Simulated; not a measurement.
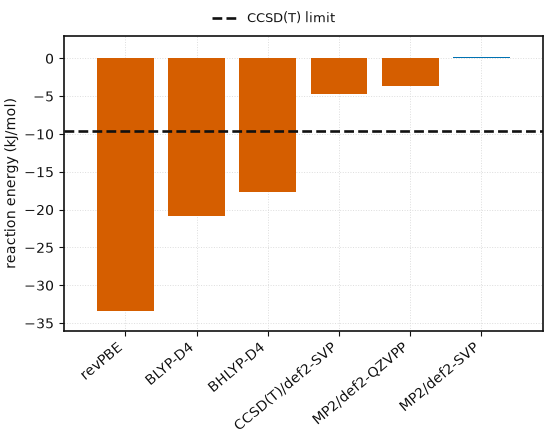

Electronic reaction energy of C₂H₇GaO (OC[CH2][GaH2]) + Si₂H₆ ([SiH3][SiH3]) → GaSi₂H₇ ([SiH3][SiH2][GaH2]) + C₂H₆O (CCO) (SMILES in brackets) at several levels (functionals in def2-TZVPP unless a basis is named), isolated molecules at PBE0-D4 triple-zeta geometries, minima by their frequencies, no zero-point or thermal terms. The line is frozen-core CCSD(T) at the basis limit (MP2 extrapolated from triple and quadruple zeta, plus CCSD(T) less MP2 in a smaller set). No dispersion term is added to revPBE. The distance of CCSD(T)/def2-SVP, MP2/def2-QZVPP and MP2/def2-SVP to the limit includes basis error.

What do zero-point energy and temperature add?

Answer. Zero-point change 6.0 kJ/mol; at 298.15 K and 1 bar the CCSD(T) limit plus thermal terms gives an enthalpy of reaction of −1.3 and a free energy of −13.6 kJ/mol (harmonic PBE0-D4 modes, ideal gas).

Which level comes closest to the line (CCSD(T) limit), and which misses most?

Answer. Closest CCSD(T)/def2-SVP (−4.7 kJ/mol), against −9.7 kJ/mol; farthest revPBE (−33.3 kJ/mol).

Note: no scalar relativity up to krypton; outer-core shells are correlated without core-valence functions, which makes the correlated values less sure; one conformer of each flexible molecule.
